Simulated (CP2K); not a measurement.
# CH5AlO2 (SMILES C[Al](O)O) at BLYP-D3(BJ)/DZVP-MOLOPT-SR-GTH (core potential)

What is the vertical ionisation energy of CH5AlO2 at BLYP-D3(BJ)/DZVP-MOLOPT-SR-GTH (core potential)? 

The results are computed with CP2K 2026.2.

4 further runs of the same task are left out: 2 that didn't finish, 2 set aside as unsound or not needed.

**1. The structure to begin with**

CH5AlO2: 9 atoms, total charge 0, spin state singlet. As SMILES, `C[Al](O)O`. Geometry: relaxed at PBE0-D4/def2-TZVP. This is one conformer, not always the lowest.

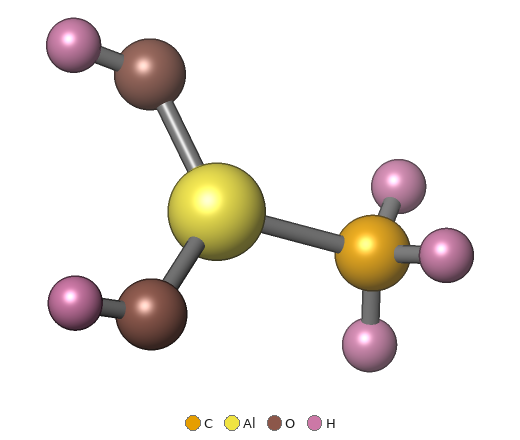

The structure, seen from a chosen angle (carbon amber, aluminium yellow, oxygen brown, hydrogen pink).

**2. A single-point energy at BLYP-D3(BJ)/DZVP-MOLOPT-SR-GTH (core potential)**

The input, mol.inp:

```
&GLOBAL
 PROJECT mol
 RUN_TYPE ENERGY
 PRINT_LEVEL MEDIUM
&END GLOBAL

&FORCE_EVAL
 METHOD QS
 &DFT
  BASIS_SET_FILE_NAME BASIS_MOLOPT
  POTENTIAL_FILE_NAME GTH_POTENTIALS
  CHARGE 0
  MULTIPLICITY 1
  &QS
   METHOD GPW
   EPS_DEFAULT 1.0E-10
  &END QS
  &MGRID
   CUTOFF 400
   REL_CUTOFF 50
   NGRIDS 4
  &END MGRID
  &POISSON
   PERIODIC NONE
   POISSON_SOLVER MULTIPOLE
  &END POISSON
  &SCF
   SCF_GUESS ATOMIC
   EPS_SCF 1.0E-06
   MAX_SCF 80
   ADDED_MOS 3
   &DIAGONALIZATION
    ALGORITHM STANDARD
   &END DIAGONALIZATION
   &MIXING
    METHOD PULAY_MIXING
    ALPHA 0.3
    NBUFFER 4
   &END MIXING
  &END SCF
  &XC
   &XC_FUNCTIONAL BLYP
   &END XC_FUNCTIONAL
   &VDW_POTENTIAL
    POTENTIAL_TYPE PAIR_POTENTIAL
    &PAIR_POTENTIAL
     TYPE DFTD3(BJ)
     PARAMETER_FILE_NAME dftd3.dat
     REFERENCE_FUNCTIONAL BLYP
     R_CUTOFF 15
    &END PAIR_POTENTIAL
   &END VDW_POTENTIAL
  &END XC
  &PRINT
   &MOMENTS
    PERIODIC F
    REFERENCE COM
    MAX_MOMENT 1
   &END MOMENTS
   &MO ON
    ENERGIES T
    OCCUPATION_NUMBERS T
    NDIGITS 6
    &EACH
     QS_SCF 0
    &END EACH
    ADD_LAST NUMERIC
   &END MO
   &HIRSHFELD OFF
   &END HIRSHFELD
  &END PRINT
 &END DFT
 &SUBSYS
  &CELL
   ABC [angstrom] 9 11.3 11.4
   PERIODIC NONE
  &END CELL
  &COORD
   C     -0.025110     1.109820    -1.034090
   Al    -0.001290    -0.302910     0.285630
   O      0.957740    -1.672870    -0.006720
   O     -0.933740    -0.131550     1.694140
   H     -0.226970     0.712350    -2.032300
   H     -0.780650     1.863510    -0.803740
   H      0.945840     1.611200    -1.084700
   H      1.048330    -2.422320     0.577320
   H     -0.984140    -0.767250     2.404460
  &END COORD
  &TOPOLOGY
   &CENTER_COORDINATES
   &END CENTER_COORDINATES
  &END TOPOLOGY
  &KIND C
   BASIS_SET DZVP-MOLOPT-SR-GTH-q4
   POTENTIAL GTH-BLYP-q4
  &END KIND
  &KIND Al
   BASIS_SET DZVP-MOLOPT-SR-GTH-q3
   POTENTIAL GTH-BLYP-q3
  &END KIND
  &KIND O
   BASIS_SET DZVP-MOLOPT-SR-GTH-q6
   POTENTIAL GTH-BLYP-q6
  &END KIND
  &KIND H
   BASIS_SET DZVP-MOLOPT-SR-GTH-q1
   POTENTIAL GTH-BLYP-q1
  &END KIND
 &END SUBSYS
&END FORCE_EVAL
```

On the command line:

```
$ OMP_NUM_THREADS=1 cp2k.psmp -i mol.inp > mol.out 2>&1
```

Standard output:

```text
CP2K| version string:                                       CP2K version 2026.2
[...]
 GLOBAL| Method name                                                        CP2K
[...]
 GLOBAL| Run type                                                         ENERGY
[...]
 DFT| Spin restricted Kohn-Sham (RKS) calculation                            RKS
 DFT| Multiplicity                                                             1
[...]
 DFT| Charge                                                                   0
[...]
 FUNCTIONAL| BECKE88:
 FUNCTIONAL| LYP:
[...]
 QS| Method:                                                                 GPW
[...]
 QS| Density cutoff [a.u.]:                                                200.0
[...]
 QS| Relative density cutoff [a.u.]:                                        25.0
[...]
                             - Atoms:                                          9
[...]
                             - Spherical basis functions:                     77
[...]
 Number of electrons:                                                         24
[...]
     1 NoMix/Diag. 0.30E+00    3.2     1.29349718       -41.9809907238 -4.20E+01
[...]
    28 Pulay/Diag. 0.30E+00    3.1     0.00000045       -42.8240711432  2.26E-06
  *** SCF run converged in    28 steps ***
[...]
  Overlap energy of the core charge distribution:               0.00000091808235
  Self energy of the core charge distribution:               -109.48459128065903
  Core Hamiltonian energy:                                     31.98245514349035
  Hartree energy:                                              46.07008827214261
  Exchange-correlation energy:                                -11.38176072022262
  Dispersion energy:                                           -0.01026347600568
  Total energy:                                               -42.82407114317203
[...]
                     Mulliken Population Analysis
 #  Atom  Element  Kind  Atomic population                           Net charge
       1     C        1          4.387922                             -0.387922
       2     Al       2          2.076933                              0.923067
       3     O        3          6.464470                             -0.464470
       4     O        3          6.463241                             -0.463241
       5     H        4          0.944952                              0.055048
       6     H        4          0.943591                              0.056409
       7     H        4          0.945433                              0.054567
       8     H        4          0.886916                              0.113084
       9     H        4          0.886542                              0.113458
 # Total charge                             24.000000                  0.000000
[...]
  Dipole moment [Debye]
    X=  0.3619140E-01 Y= -0.1069729E+01 Z=  0.1003215E+01  Total=      1.4669936
 ENERGY| Total FORCE_EVAL ( QS ) energy [hartree]            -42.824071143172027
[...]
```

It took 99 s on 1 thread of Intel Xeon at 2.70GHz, shared host; peak memory 1.4 GiB.

**3. The doublet cation**

The input, calc.inp:

```
&GLOBAL
  PROJECT calc
  RUN_TYPE ENERGY
  PRINT_LEVEL MEDIUM
&END

&FORCE_EVAL
  METHOD QS
  &DFT
    BASIS_SET_FILE_NAME BASIS_MOLOPT
    POTENTIAL_FILE_NAME GTH_POTENTIALS
    CHARGE 1
    MULTIPLICITY 2
    UKS T
    # Quickstep
    &QS
      METHOD GPW
      EPS_DEFAULT 1.0E-10
    &END
    # real-space grids
    &MGRID
      CUTOFF 400
      REL_CUTOFF 50
      NGRIDS 4
    &END
    &POISSON
      PERIODIC NONE
      POISSON_SOLVER MULTIPOLE
    &END
    &SCF
      SCF_GUESS ATOMIC
      EPS_SCF 1.0E-05
      MAX_SCF 40
      &OT ON
        MINIMIZER DIIS
        PRECONDITIONER FULL_ALL
      &END
      &OUTER_SCF
        EPS_SCF 1.0E-05
        MAX_SCF 2
      &END
    &END
    &XC
      &XC_FUNCTIONAL BLYP
      &END
      &VDW_POTENTIAL
        POTENTIAL_TYPE PAIR_POTENTIAL
        &PAIR_POTENTIAL
          TYPE DFTD3(BJ)
          PARAMETER_FILE_NAME dftd3.dat
          REFERENCE_FUNCTIONAL BLYP
          R_CUTOFF 15
        &END
      &END
    &END
    &PRINT
      &MOMENTS
        PERIODIC F
        REFERENCE COM
        MAX_MOMENT 1
      &END
      &MO_CUBES
        NLUMO 2
        NHOMO -1
        WRITE_CUBE F
      &END
      &HIRSHFELD OFF
      &END
    &END
  &END
  &SUBSYS
    &CELL
      ABC [angstrom] 9 11.3 11.4
      PERIODIC NONE
    &END
    &COORD
      C     -0.025110     1.109820    -1.034090
      Al    -0.001290    -0.302910     0.285630
      O      0.957740    -1.672870    -0.006720
      O     -0.933740    -0.131550     1.694140
      H     -0.226970     0.712350    -2.032300
      H     -0.780650     1.863510    -0.803740
      H      0.945840     1.611200    -1.084700
      H      1.048330    -2.422320     0.577320
      H     -0.984140    -0.767250     2.404460
    &END
    &TOPOLOGY
      &CENTER_COORDINATES
      &END
    &END
    &KIND C
      BASIS_SET DZVP-MOLOPT-SR-GTH-q4
      POTENTIAL GTH-BLYP-q4
    &END
    &KIND Al
      BASIS_SET DZVP-MOLOPT-SR-GTH-q3
      POTENTIAL GTH-BLYP-q3
    &END
    &KIND O
      BASIS_SET DZVP-MOLOPT-SR-GTH-q6
      POTENTIAL GTH-BLYP-q6
    &END
    &KIND H
      BASIS_SET DZVP-MOLOPT-SR-GTH-q1
      POTENTIAL GTH-BLYP-q1
    &END
  &END
&END
```

On the command line:

```
$ OMP_NUM_THREADS=1 cp2k.psmp -i calc.inp > calc.out 2>&1
```

Standard output:

```text
CP2K| version string:                                       CP2K version 2026.2
[...]
 GLOBAL| Method name                                                        CP2K
[...]
 GLOBAL| Run type                                                         ENERGY
[...]
 DFT| Spin unrestricted (spin-polarized) Kohn-Sham calculation               UKS
 DFT| Multiplicity                                                             2
[...]
 DFT| Charge                                                                   1
[...]
 FUNCTIONAL| BECKE88:
 FUNCTIONAL| LYP:
[...]
 QS| Method:                                                                 GPW
[...]
 QS| Density cutoff [a.u.]:                                                200.0
[...]
 QS| Relative density cutoff [a.u.]:                                        25.0
[...]
                             - Atoms:                                          9
[...]
                             - Spherical basis functions:                     77
[...]
 Number of electrons:                                                         12
[...]
     1 OT DIIS     0.15E+00    5.2     0.10001678       -39.5883047665 -3.96E+01
[...]
    20 OT DIIS     0.15E+00    6.5     0.00000250       -42.4479154760 -1.07E-07
  *** SCF run converged in    20 steps ***
[...]
  Overlap energy of the core charge distribution:               0.00000091808235
  Self energy of the core charge distribution:               -109.48459128065903
  Core Hamiltonian energy:                                     31.69044697322778
  Hartree energy:                                              46.40134148523452
  Exchange-correlation energy:                                -11.04485009585563
  Dispersion energy:                                           -0.01026347600568
  Total energy:                                               -42.44791547597569
[...]
                     Mulliken Population Analysis
 #  Atom  Element  Kind  Atomic population (alpha,beta) Net charge  Spin moment
       1     C        1         2.266162     1.981120    -0.247282     0.285041
       2     Al       2         0.964526     0.886523     1.148951     0.078003
       3     O        3         3.297915     2.987478    -0.285393     0.310437
       4     O        3         3.297227     2.987583    -0.284810     0.309643
       5     H        4         0.451975     0.444766     0.103258     0.007209
       6     H        4         0.452390     0.444578     0.103033     0.007812
       7     H        4         0.452654     0.444932     0.102415     0.007722
       8     H        4         0.408616     0.411582     0.179801    -0.002966
       9     H        4         0.408536     0.411437     0.180027    -0.002901
 # Total charge and spin       12.000000    11.000000     1.000000     1.000000
[...]
  Dipole moment [Debye]
    X=  0.4392200E-01 Y= -0.4120928E+00 Z=  0.3865245E+00  Total=      0.5667017
[...]
 HOMO - LUMO gap [eV] :    0.051705
 ENERGY| Total FORCE_EVAL ( QS ) energy [hartree]            -42.447915475975691
[...]
```

It took 5.8 min on 1 thread of Intel Xeon at 2.70GHz, shared host; peak memory 1.3 GiB.

**4. Summary of results**

Level: BLYP-D3(BJ)/DZVP-MOLOPT-SR-GTH (core potential).

| quantity | value |
| --- | --- |
| singlet CH5AlO2: total energy | -42.82407 Eh |
| singlet CH5AlO2: dipole moment | 1.47 D |
| singlet CH5AlO2: HOMO energy | -7.04 eV |
| singlet CH5AlO2: LUMO energy | -0.35 eV |
| singlet CH5AlO2: HOMO–LUMO gap | 6.69 eV |
| singlet CH5AlO2: dispersion energy | -26.95 kJ/mol |
| doublet cation: total energy | -42.44792 Eh |
| doublet cation: HOMO energy (highest over α and β) | -13.45 eV |
| doublet cation: LUMO energy (lowest over α and β) | -13.40 eV |
| doublet cation: dispersion energy | -26.95 kJ/mol |
| doublet cation: ⟨S²⟩ | 0.755 |
| vertical ionisation energy (to the doublet cation) | 10.236 eV |

What this shows: The vertical ionisation energy comes to 10.24 eV (236 kcal/mol). −ε(HOMO) before ionisation, 7.04 eV, is 3.20 eV below this ionisation energy.
